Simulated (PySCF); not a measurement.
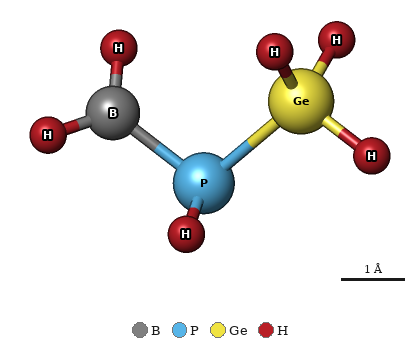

The input geometry (ball-and-stick view, seen at a tilt). Sticks mark near contacts. Bond lengths as drawn: B–H 1.17 Å, B–P 1.84 Å, Ge–H 1.50 to 1.51 Å, Ge–P 2.28 Å and H–P 1.39 Å.

**Property calculation of GeBPH6**

- system: GeBPH6, SMILES B[PH][GeH3]
- method: PBE/cc-pVTZ, RKS (PySCF 2.14.0)

The geometry comes from this level: GFN2-xTB.

Input file (input.py)
```python
import numpy
from pyscf import gto, scf, dft, lo

mol = gto.M(
    atom='''
B   -0.727530   0.890860  -1.379930
P   -0.581590   0.993970   0.453840
Ge   0.437060  -0.990210   0.931170
H   -1.309120  -0.010230  -1.849540
H   -0.350950   1.761820  -2.061480
H    0.528640   1.806790   0.612800
H    1.581490  -1.428460   0.055370
H   -0.563380  -2.106370   0.910060
H    0.985390  -0.918160   2.327700
''',
    max_memory=1860,
    basis='cc-pvtz',
    spin=0,
    verbose=3,
    charge=0,
)

mf = dft.RKS(mol)
mf.xc = 'pbe'
mf.grids.level = 2
mf.conv_tol = 1e-10
mf.kernel()
if not mf.converged:
    mf = mf.newton().run(mf.mo_coeff, mf.mo_occ)

e_tot = mf.e_tot
print('E(%s) = %.9f' % ('PBE', e_tot))
dip = mf.dip_moment()
pop, q = mf.mulliken_pop()
quad = mf.quad_moment()
occ = mf.mo_coeff[:, mf.mo_occ > 0]
iaos = lo.vec_lowdin(lo.iao.iao(mol, occ), mf.get_ovlp())
c = iaos.T @ mf.get_ovlp() @ occ
pop_iao, q_iao = scf.hf.mulliken_pop(lo.iao.reference_mol(mol), (c * mf.mo_occ[mf.mo_occ > 0]) @ c.T, numpy.eye(c.shape[0]), verbose=0)
print('IAO charges', numpy.round(q_iao, 4))
```

Hardware: 1 thread of Arm Neoverse V1, 24 GiB of memory available, shared host.

Launch command:
```bash
OMP_NUM_THREADS=1 python input.py
```

The program's output
```
converged SCF energy = -2446.31244845681
E(PBE) = -2446.312448457
Dipole moment(X, Y, Z, Debye):  0.61366, -0.11263,  0.34109
 ** Mulliken pop  **
pop of  0 B 1s            1.97632
pop of  0 B 2s            0.73925
pop of  0 B 3s            0.16381
pop of  0 B 4s            0.25232
pop of  0 B 2px           0.11512
pop of  0 B 2py           0.25667
pop of  0 B 2pz           0.28166
pop of  0 B 3px           0.21043
pop of  0 B 3py           0.42878
pop of  0 B 3pz           0.42412
pop of  0 B 4px           0.08108
pop of  0 B 4py           0.10192
pop of  0 B 4pz           0.06788
pop of  0 B 3dxy          0.00346
pop of  0 B 3dyz          0.00758
pop of  0 B 3dz^2         0.00569
pop of  0 B 3dxz          0.00371
pop of  0 B 3dx2-y2       0.00136
pop of  0 B 4dxy          0.00477
pop of  0 B 4dyz          0.01367
pop of  0 B 4dz^2         0.01059
pop of  0 B 4dxz          0.01464
pop of  0 B 4dx2-y2       0.00181
pop of  0 B 4f-3          0.00006
pop of  0 B 4f-2          0.00093
pop of  0 B 4f-1          0.00159
pop of  0 B 4f+0          0.00142
pop of  0 B 4f+1          0.00140
pop of  0 B 4f+2          0.00044
pop of  0 B 4f+3          0.00069
pop of  1 P 1s            2.00277
pop of  1 P 2s            1.84154
pop of  1 P 3s            1.04269
pop of  1 P 4s            0.22017
pop of  1 P 5s            0.50560
pop of  1 P 2px           1.91703
pop of  1 P 2py           1.91579
pop of  1 P 2pz           1.92022
pop of  1 P 3px           0.66957
pop of  1 P 3py           0.59797
pop of  1 P 3pz           0.70407
pop of  1 P 4px           0.21465
pop of  1 P 4py           0.19781
pop of  1 P 4pz           0.22666
pop of  1 P 5px           0.37141
pop of  1 P 5py           0.24828
pop of  1 P 5pz           0.29065
pop of  1 P 3dxy          0.02801
pop of  1 P 3dyz          0.02142
pop of  1 P 3dz^2         0.02018
pop of  1 P 3dxz          0.00998
pop of  1 P 3dx2-y2       0.00982
pop of  1 P 4dxy          0.01740
pop of  1 P 4dyz          0.00560
pop of  1 P 4dz^2         0.01786
pop of  1 P 4dxz          0.00253
pop of  1 P 4dx2-y2       0.00401
pop of  1 P 4f-3          0.00209
pop of  1 P 4f-2          0.00067
pop of  1 P 4f-1          0.00274
pop of  1 P 4f+0          0.00131
pop of  1 P 4f+1          0.00129
pop of  1 P 4f+2          0.00029
pop of  1 P 4f+3          0.00078
pop of  2 Ge 1s           1.99994
pop of  2 Ge 2s           2.01232
pop of  2 Ge 3s           1.96218
pop of  2 Ge 4s           0.71954
pop of  2 Ge 5s           0.44962
pop of  2 Ge 6s           0.17284
pop of  2 Ge 2px          2.00033
pop of  2 Ge 2py          2.00040
pop of  2 Ge 2pz          2.00032
pop of  2 Ge 3px          1.94009
pop of  2 Ge 3py          1.94074
pop of  2 Ge 3pz          1.93968
pop of  2 Ge 4px          0.52564
pop of  2 Ge 4py          0.49646
pop of  2 Ge 4pz          0.52783
pop of  2 Ge 5px          0.18305
pop of  2 Ge 5py          0.17293
pop of  2 Ge 5pz          0.18293
pop of  2 Ge 6px          0.13648
pop of  2 Ge 6py          0.11714
pop of  2 Ge 6pz          0.14508
pop of  2 Ge 3dxy         1.90631
pop of  2 Ge 3dyz         1.90560
pop of  2 Ge 3dz^2        1.90590
pop of  2 Ge 3dxz         1.90605
pop of  2 Ge 3dx2-y2      1.90516
pop of  2 Ge 4dxy         0.10633
pop of  2 Ge 4dyz         0.09553
pop of  2 Ge 4dz^2        0.10186
pop of  2 Ge 4dxz         0.10145
pop of  2 Ge 4dx2-y2      0.09657
pop of  2 Ge 5dxy         0.03151
pop of  2 Ge 5dyz         0.01475
pop of  2 Ge 5dz^2        0.02110
pop of  2 Ge 5dxz         0.01869
pop of  2 Ge 5dx2-y2      0.01403
pop of  2 Ge 4f-3         0.00288
pop of  2 Ge 4f-2         0.00193
pop of  2 Ge 4f-1         0.00308
pop of  2 Ge 4f+0         0.00205
pop of  2 Ge 4f+1         0.00257
pop of  2 Ge 4f+2         0.00267
pop of  2 Ge 4f+3         0.00298
pop of  3 H 1s            0.27032
pop of  3 H 2s            0.47267
pop of  3 H 3s            0.19667
pop of  3 H 2px           0.00087
pop of  3 H 2py           0.00190
pop of  3 H 2pz           0.00116
pop of  3 H 3px           0.00141
pop of  3 H 3py           0.00174
pop of  3 H 3pz           0.00578
pop of  3 H 3dxy         -0.00006
pop of  3 H 3dyz          0.00019
pop of  3 H 3dz^2         0.00033
pop of  3 H 3dxz          0.00013
pop of  3 H 3dx2-y2       0.00009
pop of  4 H 1s            0.27036
pop of  4 H 2s            0.47078
pop of  4 H 3s            0.19783
pop of  4 H 2px           0.00053
pop of  4 H 2py           0.00182
pop of  4 H 2pz           0.00159
pop of  4 H 3px           0.00253
pop of  4 H 3py           0.00252
pop of  4 H 3pz           0.00351
pop of  4 H 3dxy          0.00011
pop of  4 H 3dyz         -0.00005
pop of  4 H 3dz^2         0.00053
pop of  4 H 3dxz          0.00004
pop of  4 H 3dx2-y2       0.00002
pop of  5 H 1s            0.25272
pop of  5 H 2s            0.49583
pop of  5 H 3s            0.17205
pop of  5 H 2px           0.00262
pop of  5 H 2py           0.00167
pop of  5 H 2pz           0.00079
pop of  5 H 3px           0.01014
pop of  5 H 3py           0.00987
pop of  5 H 3pz           0.01011
pop of  5 H 3dxy          0.00033
pop of  5 H 3dyz          0.00023
pop of  5 H 3dz^2         0.00016
pop of  5 H 3dxz          0.00035
pop of  5 H 3dx2-y2       0.00046
pop of  6 H 1s            0.24319
pop of  6 H 2s            0.53331
pop of  6 H 3s            0.25119
pop of  6 H 2px           0.00153
pop of  6 H 2py           0.00044
pop of  6 H 2pz           0.00098
pop of  6 H 3px           0.00718
pop of  6 H 3py           0.00440
pop of  6 H 3pz           0.00608
pop of  6 H 3dxy          0.00032
pop of  6 H 3dyz          0.00019
pop of  6 H 3dz^2         0.00029
pop of  6 H 3dxz          0.00062
pop of  6 H 3dx2-y2       0.00034
pop of  7 H 1s            0.24398
pop of  7 H 2s            0.53605
pop of  7 H 3s            0.24984
pop of  7 H 2px           0.00124
pop of  7 H 2py           0.00153
pop of  7 H 2pz           0.00025
pop of  7 H 3px           0.00647
pop of  7 H 3py           0.00716
pop of  7 H 3pz           0.00441
pop of  7 H 3dxy          0.00073
pop of  7 H 3dyz          0.00022
pop of  7 H 3dz^2         0.00025
pop of  7 H 3dxz          0.00022
pop of  7 H 3dx2-y2       0.00040
pop of  8 H 1s            0.24379
pop of  8 H 2s            0.53453
pop of  8 H 3s            0.25304
pop of  8 H 2px           0.00055
pop of  8 H 2py           0.00026
pop of  8 H 2pz           0.00219
pop of  8 H 3px           0.00500
pop of  8 H 3py           0.00393
pop of  8 H 3pz           0.00892
pop of  8 H 3dxy          0.00008
pop of  8 H 3dyz          0.00034
pop of  8 H 3dz^2         0.00077
pop of  8 H 3dxz          0.00057
pop of  8 H 3dx2-y2       0.00005
 ** Mulliken atomic charges  **
charge of    0B =     -0.17316
charge of    1P =     -0.03283
charge of    2Ge =      0.22544
charge of    3H =      0.04682
charge of    4H =      0.04789
charge of    5H =      0.04269
charge of    6H =     -0.05009
charge of    7H =     -0.05275
charge of    8H =     -0.05401
Traceless quadrupole moment (Debye*A):

IAO charges [-0.2491  0.0692  0.2932  0.0354  0.0395  0.0065 -0.0722 -0.0611 -0.0612]
```

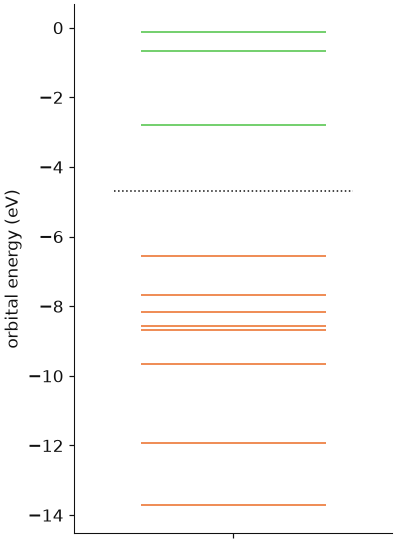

Orbital energies near the frontier; the dotted line parts filled from empty levels, and levels within 0.02 eV of each other stand side by side. Highest filled −6.56 eV, lowest empty −2.80 eV, 3.76 eV apart.

Key numbers

| quantity | value |
| --- | --- |
| outcome | converged |
| total energy | −2446.312448 hartree |
| basis functions | 191 |
| HOMO | −6.56 eV |
| LUMO | −2.80 eV |
| dipole moment | 0.71 D |
| wall time | 25 s |
| peak memory | 1.7 GiB |
